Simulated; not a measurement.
**Hafnium, beta-Sn type under r²SCAN: from relaxation to bulk modulus**

Aim: take hafnium in the beta-Sn type structure, relax it, solve it on a dense k-mesh, switch on spin-orbit coupling, then scale the cell to 7 volumes from 88 to 112 % of the relaxed one and try a fit of the equation of state. The k-meshes are 12×12×8 for the relaxation; 18×18×17 for the dense run; 11×11×10 for spin-orbit coupling; 12×12×12 for the volumes.

Program: an electronic-structure code. Level of theory: DFT r2SCAN, plane waves (500 eV) with PAW, scalar-relativistic; PBE-made PAW files. These are calculated values, not measurements.

## (1) Starting point

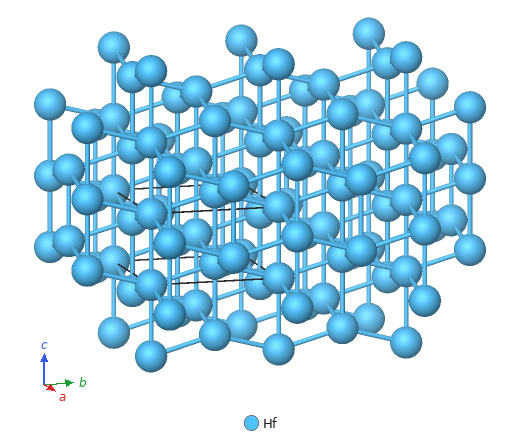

The structure, seen slightly off an axis (hafnium blue). 1×2×2 conventional cells are drawn; the run uses a primitive one. Any atoms on the faces are drawn again on the opposite ones, and bonded neighbours outside are added.

Structure file:

```cif
data_structure
_symmetry_space_group_name_H-M 'P 1'
_symmetry_Int_Tables_number 1
_cell_length_a 4.2166
_cell_length_b 4.2166
_cell_length_c 4.2166
_cell_angle_alpha 97.454
_cell_angle_beta 97.454
_cell_angle_gamma 137.779
_cell_volume 47.00
loop_
_atom_site_label
_atom_site_type_symbol
_atom_site_fract_x
_atom_site_fract_y
_atom_site_fract_z
_atom_site_occupancy
Hf1 Hf 0.00000 0.00000 0.00000 1
Hf2 Hf 0.75000 0.25000 0.50000 1
```

## (2) Relaxing cell and atoms

Contents of input.yaml:

```yaml
crystal:
  lattice:
    - [-2.7814895756, 2.7814895756, 1.5186933083]
    - [2.7814895756, -2.7814895756, 1.5186933083]
    - [2.7814895756, 2.7814895756, -1.5186933083]
  atoms:
    - { symbol: Hf, position: [0.0, 0.0, 0.0] }
    - { symbol: Hf, position: [0.75, 0.25, 0.5] }
hamiltonian:
  xc: r2scan
  pseudopotentials:
    kind: paw
    paw:
      Hf: "pseudopotentials/Hf.paw"
basis:
  ecutwfc: 500
  fft_grid_basis: typed
kpoints:
  mp_grid: { grid: [12, 12, 8], shift: [0, 0, 0] }
magnetization:
  spin_polarized: false
scf:
  occupations: { method: fermi_dirac, width: 0.1 }
relax:
  max_steps: 60
  f_tol: 0.01
  cell: {}
output:
  write_density: true
  write_potential: true
  elf: true
  volumetric_format: npy
```

Started as:

```sh
$ dft run input.yaml --threads 1 --pin off --max-ram 3584MiB --backend cpu --events-out ev --progress --plain --runs-dir out
```

Standard output:

```text
Warning: crystal.symmetry: narrowed to the stabiliser of the k-point mesh — unitary ops 16 → 4; excluded 12 operations that carry a point of the 12×12×8 mesh (shift [0, 0, 0]) off the mesh (the run samples exactly the mesh kpoints.mp_grid names, as under crystal.symmetry.detect: false, and its converged state has the mesh's symmetry, not the crystal's; ε∞, the Born charges and the force constants of a linear response (`dielectric:` by the response, `phonons.method: dfpt`) are averaged over those of the crystal's operations that the state keeps within a tolerance, where `mesh_tensors`, `unaveraged_element` or `gamma_mean_max_change_ev_ang2` stands beside them; a row that `dielectric.field_direction` solves alone is averaged likewise, with nothing beside; a Γ-centred mesh of equal divisions is mapped onto itself by every operation and keeps the whole group, as does a half-shifted one under kpoints.further_shifts: images)
Engine: dft, x86_64-unknown-linux-gnu
Pseudopotentials: kind: paw
Pseudopotential: Hf, paw, valence charge 26, recommended cutoff 500 eV (meta_gga), <dir>
Functional definition: r2SCAN
  parameter k0 = 0.174
  parameter k1 = 0.065
  parameter a1 = 4.9479
  exchange = r2scan_x(k0 = k0, k1 = k1, a1 = a1)
  correlation = r2scan_c
Crystal: 2 atoms, lattice volume = 46.999 Å³
Basis set: ecut = 500 eV, 1173 PW (Γ), exchange–correlation on 128×128×128 points (64 copies of the dense FFT grid, shifted against one another)
Bands: 32, of which v1, the nominal top of the filled ones, is band 26 counted from 1 (25 counted from 0)
Symmetry: 4 space group operations
k-points: 320 of 1152
Non-local potential: Hf, projectors of the file, l = 0: 3, l = 1: 2, l = 2: 2, l = 3: 3
PAW form: soft (Blöchl's): semilocal exchange-correlation on the pseudo side does not see the compensation charge
PAW frozen core: Hf, regenerated for the run's functional (the file was generated under x = pbe(κ = 0.804, μ = 0.2195149727645171), c = pbe(β = 0.06672455060314922))
PAW one-centre angular grid: Hf, 974 points (default); XC on 160 Gauss nodes
Initial density: superposition of atomic densities (neutral atoms: chi_scale 0, normalization atom), corrected by the library's trained network
Initial wavefunctions: pseudopotential atomic-orbital guess
Functional: x = r2scan, c = r2scan; τ floored in thin density (d = 2e-4 eV/Å³)
SCF iter   1: F=—  HF=-31464.702987 eV  |F-HF|=—  |Δ(HF+E_count)|=         —  Δρ=8.27e-3  dr2=2.13e-2  dr2_τ=2.62e-2  ethr=1.77e-3  ⟨swp⟩=3.9  Hψ=32932  notcnv=0  defer=1
preconditioner: auto → Kerker (q_TF=auto, 2.775 Å⁻¹)  [metal: Δε(μ)=0.004 eV  Ē_g=18.280 eV  σ=0.100 eV  W_gap=0.01  n_scr=16 (ndim 8)  ℏωp=37.5 eV  f_vac=0.000  D(μ)=2.23/eV (n_scr^D=16)]
SCF iter   2: F=—  HF=-31464.713124 eV  |F-HF|=—  |Δ(HF+E_count)|=   1.01e-2  Δρ=3.95e-3  dr2=6.75e-3  dr2_τ=1.64e-3  ethr=4.09e-5  ⟨swp⟩=3.1  Hψ=26901  notcnv=0  defer=11
SCF iter   3: F=—  HF=-31464.712413 eV  |F-HF|=—  |Δ(HF+E_count)|=   7.11e-4  Δρ=3.29e-3  dr2=4.47e-3  dr2_τ=2.26e-4  ethr=1.30e-5  ⟨swp⟩=2.0  Hψ=14709  notcnv=0  defer=11
SCF iter   4: F=—  HF=-31464.713932 eV  |F-HF|=—  |Δ(HF+E_count)|=   1.52e-3  Δρ=5.36e-4  dr2=9.09e-5  dr2_τ=1.07e-5  ethr=8.59e-6  ⟨swp⟩=2.0  Hψ=17958  notcnv=0  defer=11
SCF iter   5: F=—  HF=-31464.713890 eV  |F-HF|=—  |Δ(HF+E_count)|=   4.21e-5  Δρ=1.91e-4  dr2=1.98e-5  dr2_τ=3.62e-6  ethr=1.75e-7  ⟨swp⟩=2.0  Hψ=18345  notcnv=0  defer=11
SCF iter   6: F=—  HF=-31464.713897 eV  |F-HF|=—  |Δ(HF+E_count)|=   7.16e-6  Δρ=4.50e-5  dr2=7.94e-7  dr2_τ=7.30e-8  ethr=3.81e-8  ⟨swp⟩=2.0  Hψ=17936  notcnv=0  defer=11
SCF iter   7: F=-31464.713897 eV  HF=-31464.713897 eV  |F-HF|=3.42e-8  |Δ(HF+E_count)|=   2.14e-7  Δρ=1.47e-5  dr2=8.27e-8  dr2_τ=4.20e-9  ethr=1.92e-10  ⟨swp⟩=6.6  Hψ=72339  notcnv=0
SCF 1 converged in 7 iterations: F = -31464.713897 eV  dr2 = 8.27e-8
relax step   1: F+E_penalty+E_count = -31464.71389691 eV  Δ(F+E_penalty+E_count) = +0.000e0 eV  max|allowed force component| = 8.890e-5 eV/Å  Δτ_max = 0.0000 Å  P = -2.341 GPa  Ω = 46.999 Å³  (7 SCF iters, dr2 threshold 1.00e-7 eV, accepted)
[... from here on, the SCF cycles and remarks between the steps are left out ...]
relax step   2: F+E_penalty+E_count = -31464.70778879 eV  Δ(F+E_penalty+E_count) = +6.108e-3 eV  max|allowed force component| = 3.436e-3 eV/Å  Δτ_max = 0.0002 Å  P = +3.269 GPa  Ω = 44.223 Å³  energy of the carried Pulay correction = +3.379e-4 eV  (7 SCF iters, dr2 threshold 2.00e-7 eV, rejected (line search))
relax step   3: F+E_penalty+E_count = -31464.72380389 eV  Δ(F+E_penalty+E_count) = -9.907e-3 eV  max|allowed force component| = 3.712e-3 eV/Å  Δτ_max = 0.0005 Å  P = -0.111 GPa  Ω = 45.800 Å³  energy of the carried Pulay correction = +1.431e-4 eV  (11 SCF iters, accepted)
relax step   4: F+E_penalty+E_count = -31464.72391690 eV  Δ(F+E_penalty+E_count) = -1.130e-4 eV  max|allowed force component| = 8.404e-3 eV/Å  Δτ_max = 0.0009 Å  P = +0.012 GPa  Ω = 45.737 Å³  energy of the carried Pulay correction = +1.506e-4 eV  (5 SCF iters, dr2 threshold 8.84e-8 eV, accepted)
relax step   5: F+E_penalty+E_count = -31464.73799274 eV  Δ(F+E_penalty+E_count) = -1.408e-2 eV  max|allowed force component| = 8.938e-2 eV/Å  Δτ_max = 0.0171 Å  P = +0.237 GPa  Ω = 45.648 Å³  energy of the carried Pulay correction = +1.610e-4 eV  (8 SCF iters, dr2 threshold 6.19e-8 eV, accepted)
relax step   6: F+E_penalty+E_count = -31464.82418250 eV  Δ(F+E_penalty+E_count) = -8.619e-2 eV  max|allowed force component| = 1.770e-1 eV/Å  Δτ_max = 0.0306 Å  P = +0.846 GPa  Ω = 45.480 Å³  energy of the carried Pulay correction = +1.798e-4 eV  (8 SCF iters, dr2 threshold 2.00e-7 eV, accepted)
relax step   7: F+E_penalty+E_count = -31464.95618204 eV  Δ(F+E_penalty+E_count) = -1.320e-1 eV  max|allowed force component| = 7.925e-3 eV/Å  Δτ_max = 0.0423 Å  P = +1.796 GPa  Ω = 45.403 Å³  energy of the carried Pulay correction = +1.870e-4 eV  (8 SCF iters, dr2 threshold 2.00e-7 eV, accepted)
relax step   8: F+E_penalty+E_count = -31465.09544802 eV  Δ(F+E_penalty+E_count) = -1.393e-1 eV  max|allowed force component| = 7.283e-2 eV/Å  Δτ_max = 0.0089 Å  P = +2.679 GPa  Ω = 45.273 Å³  energy of the carried Pulay correction = +2.021e-4 eV  (8 SCF iters, dr2 threshold 2.00e-7 eV, accepted)
relax step   9: F+E_penalty+E_count = -31465.29489090 eV  Δ(F+E_penalty+E_count) = -1.994e-1 eV  max|allowed force component| = 8.991e-2 eV/Å  Δτ_max = 0.0034 Å  P = +2.342 GPa  Ω = 45.455 Å³  energy of the carried Pulay correction = +1.851e-4 eV  (8 SCF iters, dr2 threshold 2.00e-7 eV, accepted)
relax step  10: F+E_penalty+E_count = -31465.50424372 eV  Δ(F+E_penalty+E_count) = -2.094e-1 eV  max|allowed force component| = 1.409e-1 eV/Å  Δτ_max = 0.0078 Å  P = +2.038 GPa  Ω = 45.478 Å³  energy of the carried Pulay correction = +1.879e-4 eV  (8 SCF iters, dr2 threshold 2.00e-7 eV, accepted)
relax step  11: F+E_penalty+E_count = -31465.62966963 eV  Δ(F+E_penalty+E_count) = -1.254e-1 eV  max|allowed force component| = 6.208e-2 eV/Å  Δτ_max = 0.0193 Å  P = +2.289 GPa  Ω = 45.498 Å³  energy of the carried Pulay correction = +2.002e-4 eV  (9 SCF iters, dr2 threshold 2.00e-7 eV, accepted)
relax step  12: F+E_penalty+E_count = -31465.67983798 eV  Δ(F+E_penalty+E_count) = -5.017e-2 eV  max|allowed force component| = 8.459e-2 eV/Å  Δτ_max = 0.0157 Å  P = +0.173 GPa  Ω = 46.594 Å³  energy of the carried Pulay correction = +9.140e-5 eV  (7 SCF iters, dr2 threshold 2.00e-7 eV, accepted)
relax step  13: F+E_penalty+E_count = -31465.68431144 eV  Δ(F+E_penalty+E_count) = -4.473e-3 eV  max|allowed force component| = 9.803e-2 eV/Å  Δτ_max = 0.0172 Å  P = +1.066 GPa  Ω = 46.615 Å³  energy of the carried Pulay correction = +9.332e-5 eV  (8 SCF iters, dr2 threshold 2.00e-7 eV, accepted)
relax step  14: F+E_penalty+E_count = -31465.68929980 eV  Δ(F+E_penalty+E_count) = -4.988e-3 eV  max|allowed force component| = 1.604e-3 eV/Å  Δτ_max = 0.0049 Å  P = -0.168 GPa  Ω = 47.103 Å³  energy of the carried Pulay correction = +3.529e-5 eV  (8 SCF iters, dr2 threshold 2.00e-7 eV, accepted)
relax step  15: F+E_penalty+E_count = -31465.68972064 eV  Δ(F+E_penalty+E_count) = -4.208e-4 eV  max|allowed force component| = 5.273e-4 eV/Å  Δτ_max = 0.0004 Å  P = +0.079 GPa  Ω = 46.974 Å³  energy of the carried Pulay correction = +5.219e-5 eV  (5 SCF iters, dr2 threshold 2.00e-7 eV, accepted)
relax step  16: F+E_penalty+E_count = -31465.68980582 eV  Δ(F+E_penalty+E_count) = -8.519e-5 eV  max|allowed force component| = 5.066e-4 eV/Å  Δτ_max = 0.0002 Å  P = +0.002 GPa  Ω = 47.016 Å³  energy of the carried Pulay correction = +4.738e-5 eV  (6 SCF iters, dr2 threshold 1.11e-7 eV, accepted)
relax step  17: F+E_penalty+E_count = -31465.69828094 eV  Δ(F+E_penalty+E_count) = -8.475e-3 eV  max|allowed force component| = 2.965e-4 eV/Å  Δτ_max = 0.0000 Å  P = +0.299 GPa  Ω = 47.016 Å³  stress off target by 7.60e-1 GPa  SCF on the basis re-selected at this cell (its energy is not comparable with the rows above)  (8 SCF iters)
relax step  18: F+E_penalty+E_count = -31465.69882632 eV  Δ(F+E_penalty+E_count) = -5.454e-4 eV  max|allowed force component| = 1.886e-3 eV/Å  Δτ_max = 0.0021 Å  P = -0.012 GPa  Ω = 47.198 Å³  energy of the carried Pulay correction = -1.845e-5 eV  (5 SCF iters, dr2 threshold 2.00e-7 eV, accepted)
relax step  19: F+E_penalty+E_count = -31465.69884565 eV  Δ(F+E_penalty+E_count) = -1.933e-5 eV  max|allowed force component| = 1.908e-3 eV/Å  Δτ_max = 0.0000 Å  P = -0.013 GPa  Ω = 47.198 Å³  stress off target by 3.96e-2 GPa  SCF on the basis re-selected at this cell (its energy is not comparable with the rows above)  (6 SCF iters)
basis re-selected at this cell: Δ(F+E_penalty+E_count) = -1.933e-5 eV, ΔP = -0.000 GPa vs the last step (what re-selecting the basis moved, of the pressure what is left beyond the Pulay correction that the steps carried, after the strain that the cell walked since its last selection, with what the two solves' SCF thresholds leave and, on support functions, any second-order correction that the steps lacked; it is no measure of the basis error at this ecutwfc). This SCF's stress stands 3.96e-2 GPa from its target on what of the cell is left free (relax.cell.stress_tol is 5.00e-2 GPa) and its largest allowed force component is 1.91e-3 eV/Å (relax.f_tol is 1.00e-2 eV/Å): within both
SCF converged after 6 iterations
Free energy (F): -31465.698846 eV
Harris-Foulkes:  -31465.698846 eV  (|F-HF|=7.28e-12)
Internal energy: -31465.660933 eV  (E = F + TS)
E sigma→0 (E₀):  -31465.679889 eV
Entropy (-TS):   -0.037912 eV (-18.956 meV/atom)
Fermi energy:    18.506563 eV
--- Per-component energies (eV) ---
  E_band       = -22.422177
  E_kinetic    = 850.034921
  E_local      = -10857.171677  (includes V_loc(G=0)·N_el)
  E_nonlocal   = -2497.350728
  E_hartree    = 5099.844800
  E_xc         = -566.796031
  E_vxc        = -586.916539  (∫ρ·V_xc dr)
  E_paw        = -13904.777258  (= ΣΔE_a)
  E_vpaw       = 2840.175147  (= ΣTr[D̂ρ^β])
  E_aug_tail   = -0.000002  (compensation charges beyond the density's cutoff)
  E_vtau       = 29.116818  (kinetic-family band-sum trace: ∫τ·v_τ [+ j·A + Jᵃ·Aᵃ] dr)
  E_ewald      = -9590.088001
  E_core_change = 0.643044  (= ΣΔE_core)
  E_smearing   = -0.037912  (= −TS)
  E_closure    = -0.000000  (closes the sum)
  Σ components = -31465.698846   (vs F -31465.698846, Δ=0.00e0)
--- Forces (eV/Å), atoms counted from 1 ---
  atom   1  Hf    -0.00190756     0.00190756     0.00000000
  atom   2  Hf     0.00190756    -0.00190756    -0.00000000
  max |Σ_I F_I| component: 0.00e0 eV/Å
--- Stress (GPa, compression-positive) ---
        0.000520       0.027861      -0.005233
        0.027861       0.000520      -0.005233
       -0.005233      -0.005233      -0.038807
  P = ⅓ Tr σ = -0.0126 GPa (-0.126 kbar)
--- Band table (eV; the first three rows and the last of 320) ---
  k-point 0: bands = ["-45.0854", "-44.9950", "-13.4681", "-12.9223", "-12.8829", "-12.6822", "-12.6685", "-12.6522", "6.4910", "6.5169", "6.5219", "6.5324", "6.5342", "6.5375", "6.5385", "6.5385", "6.5636", "6.5685", "6.5719", "6.5845", "6.5849", "6.6105", "11.1979", "15.0298", "16.6095", "18.3795", "19.0115", "20.3953", "21.6522", "21.9734", "23.3494", "23.9368"]
[... 3 lines left out ...]
--- Relaxed structure (17 steps of the walk, 16 accepted, 2 SCFs on fresh bases) ---
  F+E_penalty+E_count = -31465.69884565 eV   max|allowed force component| = 1.908e-3 eV/Å   (the final SCF, on the basis selected at the relaxed cell)
  cell:  # Å, volume = 47.1983 Å³
    - [-3.360242218785967, 3.813211216747171, 1.4807853559994713]
    - [3.813211216747171, -3.360242218785967, 1.4807853559994713]
    - [2.1220578975626814, 2.1220578975626814, -0.6511718066322132]
  atoms:
    - { symbol: Hf, position: [0.020436199963353364, -0.020436199963353364, 0.0] }
    - { symbol: Hf, position: [0.7295638000366466, 0.27043619996335344, 0.49999999999999983] }
```

Run time: 25 min. Hardware: 1 thread of Intel Xeon Platinum 8259CL at 2.50GHz (Skylake/Cascade Lake), shared host; peak memory 1.1 GiB.

Step by step:

```csv
step,energy change (meV/atom),largest force (eV/Å),pressure (GPa),volume (Å³/atom),accepted
1,0.00,0.0001,-2.34,23.499,yes
2,3.05,0.0034,3.27,22.111,no
3,-4.95,0.0037,-0.11,22.900,yes
4,-5.01,0.0084,0.01,22.869,yes
5,-12.05,0.0894,0.24,22.824,yes
6,-55.14,0.1770,0.85,22.740,yes
7,-121.14,0.0079,1.80,22.701,yes
8,-190.78,0.0728,2.68,22.636,yes
9,-290.50,0.0899,2.34,22.727,yes
10,-395.17,0.1409,2.04,22.739,yes
11,-457.89,0.0621,2.29,22.749,yes
12,-482.97,0.0846,0.17,23.297,yes
13,-485.21,0.0980,1.07,23.308,yes
14,-487.70,0.0016,-0.17,23.551,yes
15,-487.91,0.0005,0.08,23.487,yes
16,-487.95,0.0005,0.00,23.508,yes
17,-492.19,0.0003,0.30,23.508,yes
18,-492.46,0.0019,-0.01,23.599,yes
19,-492.47,0.0019,-0.01,23.599,yes
```

Steps that repeat a cell are solved on a basis chosen anew, so their changes of energy are no gain of the relaxation.

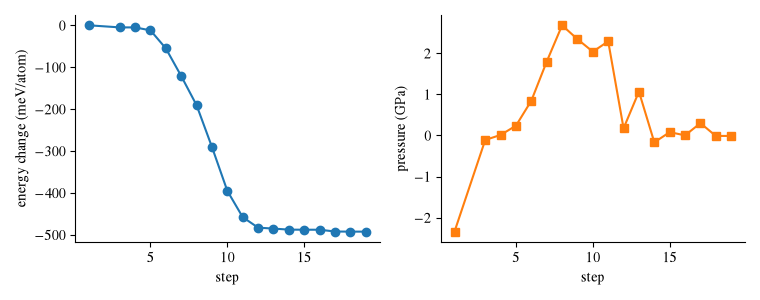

Energy and pressure over the accepted steps.

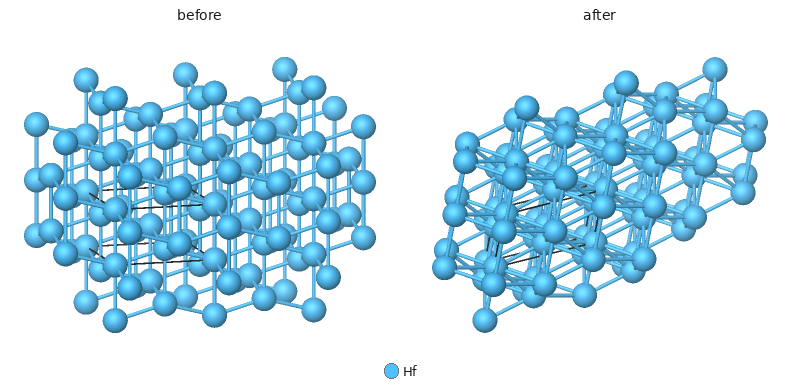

Before and after, at one scale. The cells drawn are those of the first picture.

The cell of the run, before and after:

|  | before | after | change |
| --- | --- | --- | --- |
| a (Å) | 4.217 | 5.294 | +25.5 % |
| b (Å) | 4.217 | 5.294 | +25.5 % |
| c (Å) | 4.217 | 3.071 | -27.2 % |
| α (°) | 97.45 | 90.01 | -7.6 % |
| β (°) | 97.45 | 90.01 | -7.6 % |
| γ (°) | 137.78 | 146.74 | +6.5 % |
| volume (Å³/atom) | 23.499 | 23.599 | +0.4 % |
| shortest distance (Å) | 2.883 | 3.025 | +4.9 % |
| space group (spins left aside) | I4_1/amd | Cmcm | changed |

## (3) The energy on a finer k-mesh

Contents of input.yaml:

```yaml
crystal:
  lattice:
    - [-3.3602422188, 3.8132112167, 1.480785356]
    - [3.8132112167, -3.3602422188, 1.480785356]
    - [2.1220578976, 2.1220578976, -0.6511718066]
  atoms:
    - { symbol: Hf, position: [0.0204362, 0.9795638, 1.0] }
    - { symbol: Hf, position: [0.7295638, 0.2704362, 0.5] }
hamiltonian:
  xc: r2scan
  pseudopotentials:
    kind: paw
    paw:
      Hf: "pseudopotentials/Hf.paw"
basis:
  ecutwfc: 500
  fft_grid_basis: typed
kpoints:
  mp_grid: { grid: [18, 18, 17], shift: [0, 0, 0] }
magnetization:
  spin_polarized: false
scf:
  occupations: { method: fermi_dirac, width: 0.1 }
output:
  write_density: true
  write_potential: true
  elf: true
  volumetric_format: npy
```

Started as:

```sh
$ dft run input.yaml --threads 1 --pin off --max-ram 3584MiB --backend cpu --events-out ev --progress --plain --runs-dir out
```

Standard output, shortened:

```text
[...]
Pseudopotentials: kind: paw
Pseudopotential: Hf, paw, valence charge 26, recommended cutoff 500 eV (meta_gga), <dir>
Functional definition: r2SCAN
[...]
Crystal: 2 atoms, lattice volume = 47.198 Å³
Basis set: ecut = 500 eV, 1221 PW (Γ), exchange–correlation on 160×160×96 points (64 copies of the dense FFT grid, shifted against one another)
Bands: 32, of which v1, the nominal top of the filled ones, is band 26 counted from 1 (25 counted from 0)
Symmetry: 4 space group operations
Space group: C2/c (ITA 15), of the structure as read, at distance tolerance 3.6e-5 Å
k-points: 1459 of 5508
[...]
SCF iter   1: F=—  HF=-31465.682440 eV  |F-HF|=—  |Δ(HF+E_count)|=         —  Δρ=8.59e-3  dr2=2.45e-2  dr2_τ=3.37e-2  ethr=1.77e-3  ⟨swp⟩=4.1  Hψ=151139  notcnv=0
[...]
SCF iter   7: F=-31465.698946 eV  HF=-31465.698946 eV  |F-HF|=3.15e-9  |Δ(HF+E_count)|=   1.20e-7  Δρ=8.95e-6  dr2=3.40e-8  dr2_τ=2.60e-9  ethr=1.92e-10  ⟨swp⟩=4.8  Hψ=159502  notcnv=0
[...]
SCF converged after 7 iterations
Free energy (F): -31465.698946 eV
[...]
E sigma→0 (E₀):  -31465.680006 eV
Entropy (-TS):   -0.037880 eV (-18.940 meV/atom)
Fermi energy:    18.503396 eV
[...]
--- Band table (eV; the first three rows and the last of 1459) ---
[...]
```

Run time: 5.5 min. Hardware: 1 thread of Intel Xeon Platinum 8259CL at 2.50GHz (Skylake/Cascade Lake), shared host; peak memory 2.1 GiB.

Axes a, b and c in the maps are those of this run's conventional cell (a, b, c = 3.030, 10.145, 3.071 Å).

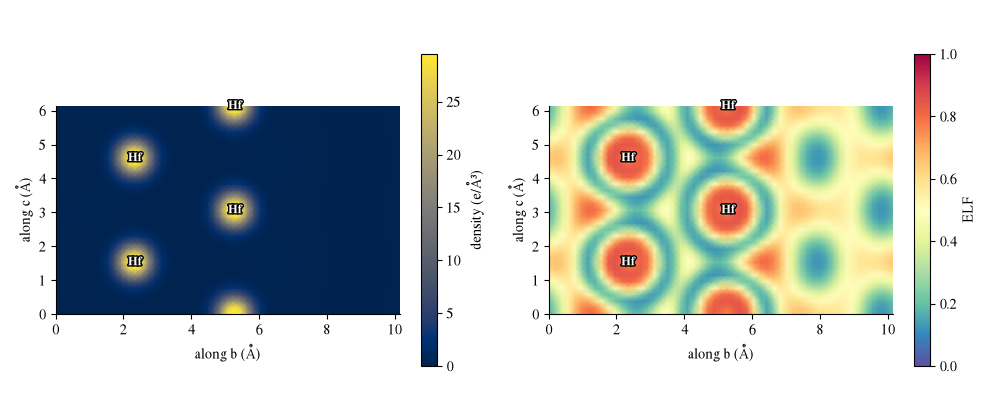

Density (left) and ELF (right) in a lattice plane of the grid's cell (edges 10.14 and 3.07 Å, at 0.500 of the third edge), which holds Hf. Only atoms in the plane are labelled; the density scale stops at 29.50 e/Å³. Both are smooth fields of the valence electrons: close to the nuclei they are not physical.

The highest ELF values outside the cores: 0.81 between the atoms, 1.8 Å from Hf.

[end of part 1 of 2]
